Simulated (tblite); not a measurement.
## C7H6Cl (charge +1): frequency calculation

C7H6Cl, charge +1, SMILES Clc1ccc[cH+]cc1, computed with GFN2-xTB harmonic vibrations, gas phase (tblite 0.8.0).

It belongs to a series of runs on one base structure; here: H replaced by Cl.

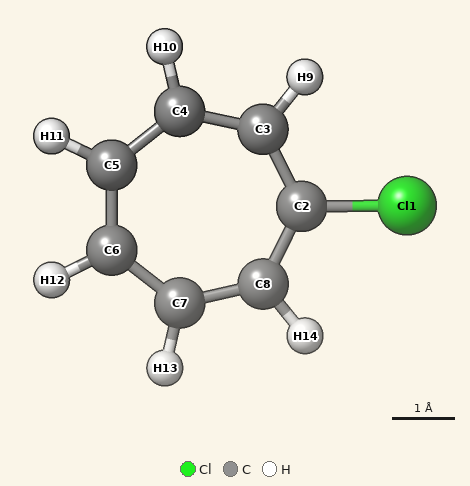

**Figure 1.** The structure (ball-and-stick view, seen at an oblique angle; atoms are numbered from 1 in the order of the input). Bond lengths as drawn: C–C 1.38 to 1.41 Å, C–Cl 1.70 Å and C–H 1.08 Å.

## The input
```
{"job": {"kind": "ir", "xc": "GFN2-xTB", "basis": "xTB"}, "charge": 1, "multiplicity": 1}
Cl     2.742580    -1.791482    -0.119466
C      1.317001    -0.860785    -0.058845
C      1.483185     0.533265    -0.003255
C      0.520190     1.519958     0.053755
C     -0.873798     1.395992     0.070288
C     -1.630020     0.240201     0.034629
C     -1.185288    -1.085375    -0.028027
C      0.105332    -1.571871    -0.069226
H      2.513243     0.870887    -0.005732
H      0.896118     2.535896     0.091388
H     -1.425209     2.327616     0.116720
H     -2.705276     0.371353     0.057996
H     -1.966789    -1.836172    -0.047028
H      0.208052    -2.649957    -0.115364
```

The first line tells a small driver script what to run in tblite; the rest is the geometry in Å.

Command:
```bash
OMP_NUM_THREADS=1 python <driver script> task.json out
```

## The program's output
```
mode    cm-1     km/mol
  1      83.1      0.07
  2     179.1      0.02
  3     282.3      0.52
  4     289.8      3.71
  5     327.5      0.00
  6     429.1      0.06
  7     527.7      0.01
  8     546.8     26.32
  9     576.0      3.10
 10     728.4     57.73
 11     842.7      0.02
 12     843.8      0.00
 13     860.4      3.77
 14     894.9      2.02
 15     950.0      0.03
 16     960.0      0.17
 17     966.0      0.04
 18     967.9     16.31
 19    1032.5     60.99
 20    1070.2      0.06
 21    1232.3      3.23
 22    1253.3      0.20
 23    1281.1      0.27
 24    1293.1      9.36
 25    1372.5     19.00
 26    1392.4     70.11
 27    1474.0     10.96
 28    1487.4    155.58
 29    1525.4      0.15
 30    1556.0     19.80
 31    3052.5      1.87
 32    3053.2      0.26
 33    3058.0      5.50
 34    3061.7      0.57
 35    3065.2     31.66
 36    3071.7     15.17
```

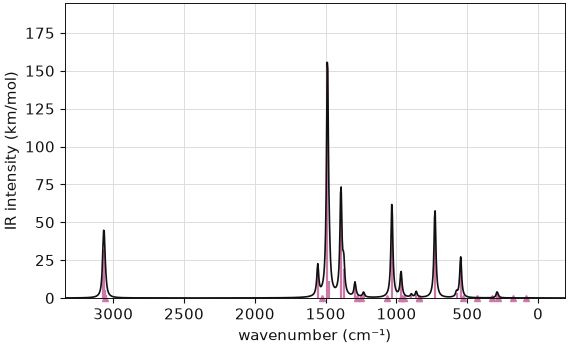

**Figure 2.** Harmonic infrared spectrum, unscaled: sticks (degenerate modes added up, dark ones marked on the axis) with a Lorentzian envelope of 16 cm⁻¹ full width, scaled to the tallest stick. 36 modes from 83 to 3072 cm⁻¹, none imaginary. The strongest line is at 1487 cm⁻¹ (156 km/mol).

## Key numbers

```json
{"quantity": "outcome", "value": "converged"}
{"quantity": "total energy", "value": "−601.4349 eV"}
{"quantity": "zero-point energy", "value": "65.1710 kcal/mol"}
{"quantity": "hardware", "value": "1 CPU thread, shared host"}
{"quantity": "peak memory", "value": "0.18 GiB"}
```

Timing: the GFN2-xTB harmonic vibrations run behind this (14 atoms in its input) took 0.43 s on one thread of Arm Neoverse V1. The machine was shared, so the time is rough.
